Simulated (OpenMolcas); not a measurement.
**A workflow on P2H2 (phosphanylidenephosphane)**

Aim: a single-point energy (UHF/STO-3G), then the energy (CASSCF(4,4)/STO-3G), then a single-point energy (CASPT2(4,4)/STO-3G), then a single-point energy (SC-NEVPT2(4,4)/STO-3G), then the energy (MRCI(4,4)/STO-3G) of P2H2 (phosphanylidenephosphane). 

Program for the calculation: OpenMolcas 26.06.

3 further runs of the same task are left out: 2 that didn't finish, 1 set aside as unsound or not needed.

### 1 The system as given

The species is P2H2 (4 atoms), meant as a singlet with charge 0. As SMILES, `P=P`. The P2–H4 distance was set to 2.806 Å, away from the relaxed value. At this shape a bond of the SMILES string is far longer than usual.

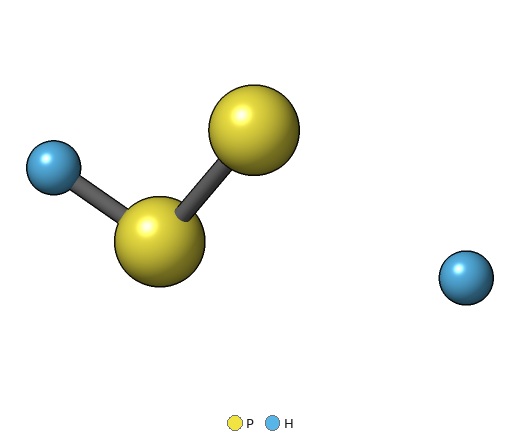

The structure, seen from a chosen angle (phosphorus yellow, hydrogen blue).

### 2 The energy at UHF/STO-3G (run 1)

File step1.inp:

```
* H2P2 Hartree-Fock
>>> EXPORT MOLCAS_PRINT=2

&GATEWAY
 BasLib = $CurrDir
 Coord
 4
 angstrom
 P        1.037332      -1.067748       1.003476
 P        1.086122       0.939422       0.826866
 H        2.098962      -1.131688       1.918446
 H       -1.037310       1.067660      -1.003410
 Basis = STO-3G
 Group = NoSym

&SEWARD

&SCF
 UHF
 Scramble = 0.25
 PrOrbitals = 1 1
```

The basis set STO-3G is read from a file made from the Basis Set Exchange's data (not shown).

On the command line:

```sh
$ export MOLCAS_MEM=1860
$ pymolcas step1.inp > step1.log
```

The log of the run:

```text
--- Start Module: gateway ---
[...]
--- Stop Module: gateway /rc=_RC_ALL_IS_WELL_ ---
--- Start Module: seward ---
[...]
      Basis functions           20
--- Stop Module: seward /rc=_RC_ALL_IS_WELL_ ---
--- Start Module: scf ---
[...]
       Convergence after  28 Iterations
[...]
::    Total SCF energy                               -674.8326667981
[...]
      Total spin, S                                     0.9010525022
[...]
      Total electronic charge=   32.000000
      Total            charge=   -0.000000
[...]
      Dipole Moment (debye):
      Origin of the operator (angstrom)=    1.0450   -0.0631    0.9007
                   X=  3.2370E-01               Y=  1.4209E-01               Z=  2.6143E-01           Total=  4.3968E-01
      Quadrupole Moment (debye*angstrom):
[...]
--- Stop Module: scf /rc=_RC_ALL_IS_WELL_ ---
[...]
```

Wall time 2 s (1 thread of Arm Neoverse V1, shared host); peak memory 0.37 GiB.

### 3 The energy at CASSCF(4,4)/STO-3G (run 2)

File step2.inp:

```
>>> EXPORT MOLCAS_PRINT=2

&GATEWAY
 BasLib = $CurrDir
 Coord
 4
 angstrom
 P        1.037332      -1.067748       1.003476
 P        1.086122       0.939422       0.826866
 H        2.098962      -1.131688       1.918446
 H       -1.037310       1.067660      -1.003410
 Basis = STO-3G
 Group = NoSym

&SEWARD

&RASSCF
 FileOrb = $CurrDir/step1.UnaOrb
 Spin = 1
 Nactel = 4 0 0
 Inactive = 14
 Ras2 = 4
 OrbListing = Nothing
 OrbAppear = Compact
```

The basis set STO-3G is read from a file made from the Basis Set Exchange's data (not shown).

On the command line:

```sh
$ export MOLCAS_MEM=1860
$ pymolcas step2.inp > step2.log
```

The log of the run:

```text
--- Start Module: gateway ---
[...]
--- Stop Module: gateway /rc=_RC_ALL_IS_WELL_ ---
--- Start Module: seward ---
[...]
      Basis functions           20
--- Stop Module: seward /rc=_RC_ALL_IS_WELL_ ---
--- Start Module: rasscf ---
[...]
      Number of active orbitals                  4
[...]
      Spin quantum number                      0.0
[...]
      Active orbitals                            4
[...]
      Number of CSFs                            20
[...]
      Number of root(s) required                 1
[...]
      Convergence after  7 iterations
[...]
      printout of CI-coefficients larger than  0.05 for root  1
      energy=    -674.853305
      conf/sym  1111     Coeff  Weight
             1  2200  -0.75602 0.57156
             6  2020   0.52681 0.27753
            10  udud   0.16189 0.02621
            14  0202   0.28134 0.07915
            15  uudd  -0.07562 0.00572
            20  0022  -0.19942 0.03977
      Natural orbitals and occupation numbers for root  1
      sym 1:   1.730167   1.333408   0.666605   0.269821
      ************************************************************************************************************************
      *                                                    Final results                                                     *
[...]
::    RASSCF root number  1 Total energy:   -674.85330547
[...]
      Total electronic charge=   32.000000
      Total            charge=   -0.000000
[...]
      Dipole Moment (debye):
      Origin of the operator (angstrom)=    1.0450   -0.0631    0.9007
                   X=  3.6168E-01               Y=  1.5179E-01               Z=  2.9286E-01           Total=  4.8951E-01
      Quadrupole Moment (debye*angstrom):
[...]
--- Stop Module: rasscf /rc=_RC_ALL_IS_WELL_ ---
[...]
```

Wall time 1.6 s (1 thread of Arm Neoverse V1, shared host); peak memory 0.37 GiB.

### 4 A single-point energy at CASPT2(4,4)/STO-3G (run 3)

File step3.input:

```
>>> EXPORT MOLCAS_PRINT=2
&GATEWAY
BasLib = $CurrDir
Coord
4
angstrom
P        1.037332      -1.067748       1.003476
P        1.086122       0.939422       0.826866
H        2.098962      -1.131688       1.918446
H       -1.037310       1.067660      -1.003410
Basis = STO-3G
Group = NoSym
&SEWARD
&RASSCF
FileOrb = $CurrDir/step2.RasOrb
Spin = 1
Nactel = 4 0 0
Inactive = 14
Ras2 = 4
OrbListing = Nothing
OrbAppear = Compact
&CASPT2
Imaginary = 0.1
Frozen = 10
```

The basis set STO-3G is read from a file made from the Basis Set Exchange's data (not shown).

On the command line:

```sh
$ export MOLCAS_MEM=1860
$ pymolcas step3.input > step3.log
```

The log of the run:

```text
--- Start Module: gateway ---
[...]
--- Stop Module: gateway /rc=_RC_ALL_IS_WELL_ ---
[...]
      Basis functions           20
[...]
--- Start Module: rasscf ---
[...]
      Number of active orbitals                  4
[...]
      Spin quantum number                      0.0
[...]
      Active orbitals                            4
[...]
      Number of CSFs                            20
[...]
      Number of root(s) required                 1
[...]
      Convergence after  4 iterations
[...]
      printout of CI-coefficients larger than  0.05 for root  1
      energy=    -674.853305
      conf/sym  1111     Coeff  Weight
             1  2200  -0.75602 0.57156
             6  2020   0.52681 0.27753
            10  udud   0.16189 0.02621
            14  0202   0.28134 0.07915
            15  uudd  -0.07562 0.00572
            20  0022  -0.19942 0.03977
      Natural orbitals and occupation numbers for root  1
      sym 1:   1.730166   1.333407   0.666605   0.269821
      ************************************************************************************************************************
      *                                                    Final results                                                     *
[...]
::    RASSCF root number  1 Total energy:   -674.85330547
[...]
      Total electronic charge=   32.000000
      Total            charge=   -0.000000
[...]
      Dipole Moment (debye):
      Origin of the operator (angstrom)=    1.0450   -0.0631    0.9007
                   X=  3.6169E-01               Y=  1.5179E-01               Z=  2.9285E-01           Total=  4.8951E-01
      Quadrupole Moment (debye*angstrom):
[...]
--- Stop Module: rasscf /rc=_RC_ALL_IS_WELL_ ---
--- Start Module: caspt2 ---
[...]
 ###    WARNING: User changed nr of frozen orbitals.                         ###
 ###############################################################################
[...]
      E2 (Variational):          -0.0446829477
      Total energy:            -674.8979884217
[...]
      Reference weight:           0.97053
[...]
::    CASPT2 Root  1     Total energy:   -674.89798842
[...]
--- Stop Module: caspt2 /rc=_RC_ALL_IS_WELL_ ---
[...]
```

Run time: 1.6 s. Hardware: 1 thread of Arm Neoverse V1, shared host; peak memory 0.37 GiB.

### 5 A single-point energy at SC-NEVPT2(4,4)/STO-3G (run 4)

File step4.inp:

```
&GATEWAY
 BasLib = $CurrDir
 Coord
 4
 angstrom
 P        1.037332      -1.067748       1.003476
 P        1.086122       0.939422       0.826866
 H        2.098962      -1.131688       1.918446
 H       -1.037310       1.067660      -1.003410
 Basis = STO-3G
 Group = NoSym

&SEWARD

&RASSCF
 FileOrb = $CurrDir/step2.RasOrb
 Spin = 1
 Nactel = 4 0 0
 Inactive = 14
 Ras2 = 4
 OrbListing = Nothing
 OrbAppear = Compact

&CASPT2
 SC-NEVPT2
 Frozen = 10
```

The basis set STO-3G is read from a file made from the Basis Set Exchange's data (not shown).

On the command line:

```sh
$ export MOLCAS_MEM=1860
$ pymolcas step4.inp > step4.log
```

The log of the run:

```text
--- Start Module: gateway ---
[...]
--- Stop Module: gateway /rc=_RC_ALL_IS_WELL_ ---
[...]
      Basis functions           20
[...]
--- Start Module: rasscf ---
[...]
      Number of active orbitals                  4
[...]
      Spin quantum number                      0.0
[...]
      Active orbitals                            4
[...]
      Number of CSFs                            20
[...]
      Number of root(s) required                 1
[...]
      Convergence after  4 iterations
[...]
      printout of CI-coefficients larger than  0.05 for root  1
      energy=    -674.853305
      conf/sym  1111     Coeff  Weight
             1  2200  -0.75602 0.57156
             6  2020   0.52681 0.27753
            10  udud   0.16189 0.02621
            14  0202   0.28134 0.07915
            15  uudd  -0.07562 0.00572
            20  0022  -0.19942 0.03977
      Natural orbitals and occupation numbers for root  1
      sym 1:   1.730166   1.333407   0.666605   0.269821
      ************************************************************************************************************************
      *                                                    Final results                                                     *
[...]
::    RASSCF root number  1 Total energy:   -674.85330547
[...]
      Total electronic charge=   32.000000
      Total            charge=   -0.000000
[...]
      Dipole Moment (debye):
      Origin of the operator (angstrom)=    1.0450   -0.0631    0.9007
                   X=  3.6169E-01               Y=  1.5179E-01               Z=  2.9285E-01           Total=  4.8951E-01
      Quadrupole Moment (debye*angstrom):
[...]
--- Stop Module: rasscf /rc=_RC_ALL_IS_WELL_ ---
--- Start Module: caspt2 ---
[...]
 ###    WARNING: User changed nr of frozen orbitals.                         ###
 ###############################################################################
[...]
      E2 (Variational):          -0.0436912478
[...]
      E2 (Variational):          -0.0435361883
      Total energy:            -674.8968416623
[...]
      Reference weight:           0.97217
[...]
::    SC-NEVPT2 Root  1     Total energy:   -674.89684166
[...]
--- Stop Module: caspt2 /rc=_RC_ALL_IS_WELL_ ---
[...]
```

It took 1.6 s on 1 thread of Arm Neoverse V1, shared host; peak memory 0.37 GiB.

### 6 A single-point energy at MRCI(4,4)/STO-3G (run 5)

File step5.inp:

```
&gateway
  baslib = $CurrDir
  coord
  4
  angstrom
  P        1.037332      -1.067748       1.003476
  P        1.086122       0.939422       0.826866
  H        2.098962      -1.131688       1.918446
  H       -1.037310       1.067660      -1.003410
  basis = STO-3G
  group = NoSym

&seward

&rasscf
  fileorb = $CurrDir/step2.RasOrb
  spin = 1
  nactel = 4 0 0
  inactive = 14
  ras2 = 4
  orblisting = Nothing
  orbappear = Compact

&motra
  lumorb
  frozen = 10

&guga
  electrons = 12
  spin = 1
  inactive = 4
  active = 4
  ciall = 1

&mrci
  sdci
```

The basis set STO-3G is read from a file made from the Basis Set Exchange's data (not shown).

On the command line:

```sh
$ export MOLCAS_MEM=1860
$ pymolcas step5.inp > step5.log
```

The log of the run:

```text
--- Start Module: gateway ---
[...]
--- Stop Module: gateway /rc=_RC_ALL_IS_WELL_ ---
[...]
      Basis functions           20
[...]
      Number of active orbitals                  4
[...]
      Spin quantum number                      0.0
[...]
      Active orbitals                            4
[...]
      Number of CSFs                            20
[...]
      Number of root(s) required                 1
[...]
      Convergence after  4 iterations
[...]
      printout of CI-coefficients larger than  0.05 for root  1
      energy=    -674.853305
      conf/sym  1111     Coeff  Weight
             1  2200  -0.75602 0.57156
             6  2020   0.52681 0.27753
            10  udud   0.16189 0.02621
            14  0202   0.28134 0.07915
            15  uudd  -0.07562 0.00572
            20  0022  -0.19942 0.03977
      Natural orbitals and occupation numbers for root  1
      sym 1:   1.730166   1.333407   0.666605   0.269821
      ************************************************************************************************************************
      *                                                    Final results                                                     *
[...]
::    RASSCF root number  1 Total energy:   -674.85330547
[...]
      Dipole Moment (debye):
      Origin of the operator (angstrom)=    1.0450   -0.0631    0.9007
                   X=  3.6169E-01               Y=  1.5179E-01               Z=  2.9285E-01           Total=  4.8951E-01
      Quadrupole Moment (debye*angstrom):
[...]
      *** WARNING: Default frozen orbitals is overwritten by user input.
      *** Default values:  10
[...]
--- Start Module: guga ---
[...]
--- Stop Module: guga /rc=_RC_ALL_IS_WELL_ ---
--- Start Module: mrci ---
[...]
       (But an ACPF correction will be computed)
       USE THE DEFAULT ACPF G-VALUE GFAC=  0.16666666666666666
[...]
                      CI ENERGY:  -674.91201061
[...]
                ACPF CORRECTION:    -0.00274847
[...]
      Total electronic charge=   32.000000
      Total            charge=    0.000000
[...]
     ACPF CORRECTION:     -0.00274847
[...]
  CI State   1     Total energy:   -674.91201061     QDav:     -0.00332934     QACPF:     -0.00274847
[...]
--- Stop Module: mrci /rc=_RC_ALL_IS_WELL_ ---
[...]
```

Wall time 2 s (1 thread of Arm Neoverse V1, shared host); peak memory 0.37 GiB.

### 7 What came out

```
                                                    quantity          value
                             run 1, UHF/STO-3G: total energy  -674.83267 Eh
                            run 1, UHF/STO-3G: dipole moment         0.44 D
                              run 1, UHF/STO-3G: HOMO energy       -5.91 eV
                              run 1, UHF/STO-3G: LUMO energy        7.02 eV
                            run 1, UHF/STO-3G: HOMO–LUMO gap       12.93 eV
                                     run 1, UHF/STO-3G: ⟨S²⟩          1.713
                     run 2, CASSCF(4,4)/STO-3G: total energy  -674.85331 Eh
   run 2, CASSCF(4,4)/STO-3G: dipole moment (CASSCF density)         0.49 D
                     run 3, CASPT2(4,4)/STO-3G: total energy  -674.89799 Eh
   run 3, CASPT2(4,4)/STO-3G: dipole moment (CASSCF density)         0.49 D
                  run 4, SC-NEVPT2(4,4)/STO-3G: total energy  -674.89684 Eh
run 4, SC-NEVPT2(4,4)/STO-3G: dipole moment (CASSCF density)         0.49 D
                       run 5, MRCI(4,4)/STO-3G: total energy  -674.91201 Eh
     run 5, MRCI(4,4)/STO-3G: dipole moment (CASSCF density)         0.49 D
```

**Reading.** ⟨S²⟩ (run 1, UHF/STO-3G) is 1.71 where a pure singlet has 0.00: the reference is spin-contaminated. Mulliken charges (run 2, CASSCF(4,4)/STO-3G) run from -0.14 on H3 to +0.11 on P1.
